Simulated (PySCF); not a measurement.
NMR shielding calculation, with input and output: C₇H₁₇BO₂

The run: NMR shielding calculation of C₇H₁₇BO₂, SMILES CC(C)CCCCB(O)O. Method and program: GIAO PBE0/6-31G* NMR shielding, non-relativistic, gas phase (PySCF 2.14.0).

The geometry comes from this level: GFN2-xTB. Figures and captions count atoms from 1; the log counts them from 0 in places.

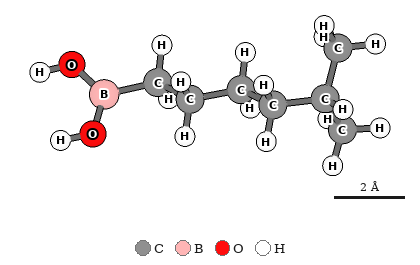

**Figure 1.** The input geometry (ball-and-stick view, seen on its broad side). Bond lengths as drawn: B–C 1.60 Å, B–O 1.36 Å, C–C 1.53 to 1.54 Å, C–H 1.09 to 1.10 Å and H–O 0.96 Å.

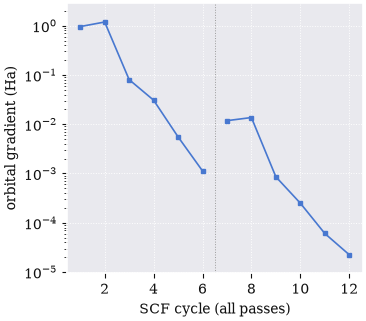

**Figure 2.** Convergence of the self-consistent field: orbital gradient against the SCF cycle. The dotted line marks the change from a coarse to the final integration grid. The first 6 cycles use a coarse grid, the final grid takes over at cycle 7, and the field converges after 12 cycles in all.

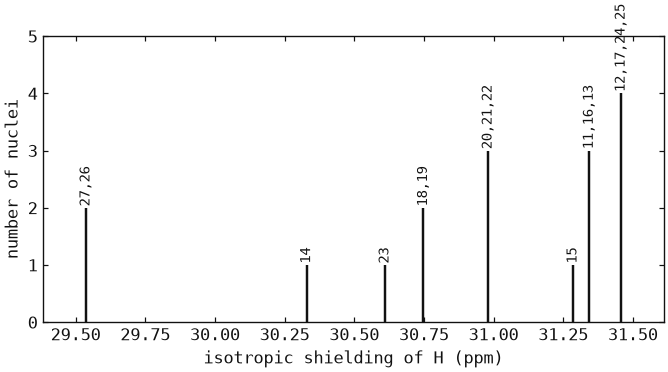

**Figure 3.** Isotropic shieldings of the hydrogen nuclei in this fixed geometry, labelled by atom number; shielding grows to the right, so chemical shift grows to the left. The least shielded is H27 (29.5 ppm), the most shielded H25 (31.5 ppm).

The input and output of the run follow.

The input
```
{"job": {"xc": "PBE0", "basis": "6-31G*", "kind": "nmr", "pop": false}, "charge": 0, "multiplicity": 1}
C     -2.924000    -1.431310     0.151991
C     -2.685421     0.076097     0.091758
C     -2.935510     0.597376    -1.322011
C     -1.291831     0.461558     0.609624
C     -0.118813    -0.161865    -0.144318
C      1.219729     0.331802     0.400491
C      2.406568    -0.323213    -0.311345
B      3.831954     0.220836     0.158229
O      3.947100     1.515250     0.543613
O      4.881131    -0.639194     0.133641
H     -2.299888    -1.949958    -0.571184
H     -2.699557    -1.816039     1.144378
H     -3.963706    -1.657329    -0.075842
H     -3.412251     0.557880     0.758042
H     -2.294586     0.092685    -2.040352
H     -3.969868     0.421300    -1.610339
H     -2.741739     1.666386    -1.376388
H     -1.222145     0.172073     1.661593
H     -1.196862     1.549724     0.565297
H     -0.156628    -1.248447    -0.052899
H     -0.182279     0.090533    -1.203745
H      1.279401     0.115255     1.469124
H      1.289992     1.413909     0.281850
H      2.360147    -1.404762    -0.177611
H      2.306115    -0.144587    -1.385054
H      4.816173     1.819068     0.809471
H      5.736880    -0.298604     0.399511
```

The first line tells a small driver script what to run in PySCF; the rest is the geometry in Å.

Launched with:
```bash
OMP_NUM_THREADS=1 python <driver script> task.json out
```

Output
```
coarse grid: 21400 points
cycle   1  E = -451.7361307385  dE =  1.033e+00  |g| = 9.593e-01  |ddm| = 4.374e+00
cycle   2  E = -451.6502343674  dE =  8.590e-02  |g| = 1.187e+00  |ddm| = 1.744e+00
cycle   3  E = -451.9318270802  dE = -2.816e-01  |g| = 8.033e-02  |ddm| = 9.480e-01
cycle   4  E = -451.9330438277  dE = -1.217e-03  |g| = 3.078e-02  |ddm| = 8.844e-02
cycle   5  E = -451.9332672520  dE = -2.234e-04  |g| = 5.546e-03  |ddm| = 3.106e-02
cycle   6  E = -451.9332744656  dE = -7.214e-06  |g| = 1.129e-03  |ddm| = 6.346e-03
final grid: 203408 points
cycle   7  E = -451.8459308012  dE = -6.733e-05  |g| = 1.181e-02  |ddm| = 3.808e-02
cycle   8  E = -451.8459204212  dE =  1.038e-05  |g| = 1.366e-02  |ddm| = 2.502e-02
cycle   9  E = -451.8459675383  dE = -4.712e-05  |g| = 8.562e-04  |ddm| = 1.318e-02
cycle  10  E = -451.8459676736  dE = -1.353e-07  |g| = 2.498e-04  |ddm| = 8.017e-04
cycle  11  E = -451.8459676848  dE = -1.122e-08  |g| = 6.066e-05  |ddm| = 2.227e-04
cycle  12  E = -451.8459676855  dE = -7.406e-10  |g| = 2.246e-05  |ddm| = 7.683e-05
converged SCF energy = -451.8459676855

GIAO shielding tensors (ppm)
atom      isotropic    diamagn.    paramagn.     s11        s22        s33       span
  0 C      174.824     248.068     -73.244    160.223    170.007    194.242     34.019
  1 C      168.088     235.264     -67.176    163.613    167.290    173.360      9.747
  2 C      174.651     248.003     -73.351    158.396    170.570    194.988     36.592
  3 C      157.411     245.327     -87.917    146.680    150.419    175.132     28.452
  4 C      168.991     247.244     -78.253    156.371    166.950    183.652     27.281
  5 C      167.966     246.206     -78.240    154.048    165.046    184.805     30.758
  6 C      178.504     249.085     -70.581    167.693    172.500    195.319     27.626
  7 B       87.385     199.017    -111.632     70.622     87.776    103.757     33.135
  8 O      229.110     383.062    -153.952    147.623    263.994    275.713    128.090
  9 O      227.322     377.655    -150.333    147.208    264.310    270.449    123.241
 10 H       31.335      30.767       0.568     27.440     31.354     35.211      7.772
 11 H       31.427      30.440       0.987     27.186     29.461     37.634     10.449
 12 H       31.349      30.253       1.096     27.035     29.129     37.883     10.848
 13 H       30.329      30.025       0.303     26.853     27.886     36.247      9.395
 14 H       31.285      30.733       0.552     27.357     31.343     35.154      7.797
 15 H       31.345      30.221       1.124     27.019     29.170     37.847     10.828
 16 H       31.442      30.388       1.054     27.163     29.451     37.712     10.549
 17 H       30.731      32.610      -1.880     25.993     31.485     34.714      8.721
 18 H       30.765      32.686      -1.920     25.908     31.733     34.655      8.747
 19 H       30.943      34.014      -3.072     24.861     33.308     34.658      9.798
 20 H       30.980      34.006      -3.026     25.154     33.009     34.778      9.624
 21 H       31.017      33.399      -2.382     25.574     32.761     34.715      9.141
 22 H       30.610      33.462      -2.852     24.535     32.397     34.898     10.364
 23 H       31.462      32.133      -0.670     26.349     32.085     35.953      9.604
 24 H       31.499      31.596      -0.097     26.997     31.631     35.868      8.871
 25 H       29.549      25.498       4.051     24.528     24.731     39.386     14.857
 26 H       29.525      23.899       5.625     24.484     24.738     39.352     14.867
```

Results in brief

| quantity | value |
| --- | --- |
| outcome | converged |
| total energy | −451.845968 hartree |
| HOMO | −7.84 eV |
| LUMO | 1.76 eV |
| dipole moment | 2.85 D |
| isotropic shielding, C | 157.4 to 178.5 ppm |
| isotropic shielding, B | 87.4 ppm |
| isotropic shielding, O | 227.3 to 229.1 ppm |
| isotropic shielding, H | 29.5 to 31.5 ppm |
| hardware | 1 CPU thread, shared host |
| wall time | 28 s |
| peak memory | 0.9 GiB |

Hardware used: one thread of Arm Neoverse V2. The machine was shared with other jobs.
